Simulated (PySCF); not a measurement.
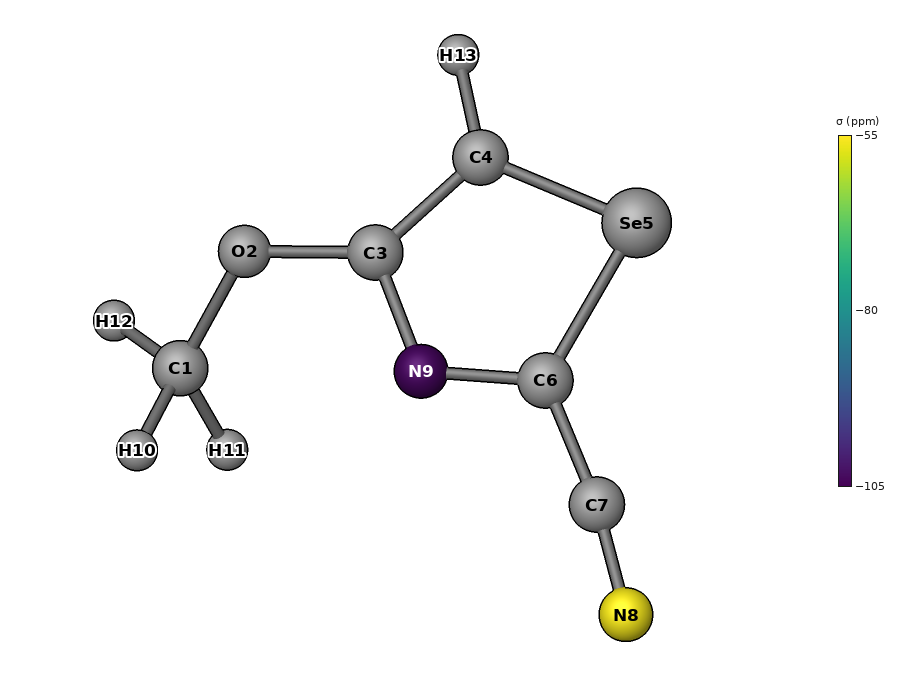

Atoms are coloured by their isotropic NMR shieldings (N only, the others grey). Geometry: a frame of a GFN2-xTB molecular-dynamics simulation, not a minimum. Properties computed with GIAO PBE0/pcSseg-1 NMR shielding, non-relativistic, gas phase (PySCF 2.14.0).

Give the isotropic NMR shieldings of the N atoms atom by atom.

```json
{"atom": "N8", "σ (ppm)": "−56.0"}
{"atom": "N9", "σ (ppm)": "−103.8"}
```

Run time: the PBE0/pcSseg-1 NMR shielding run behind this (13 atoms in its input) took 74 s of wall time on one thread (processor not recorded).
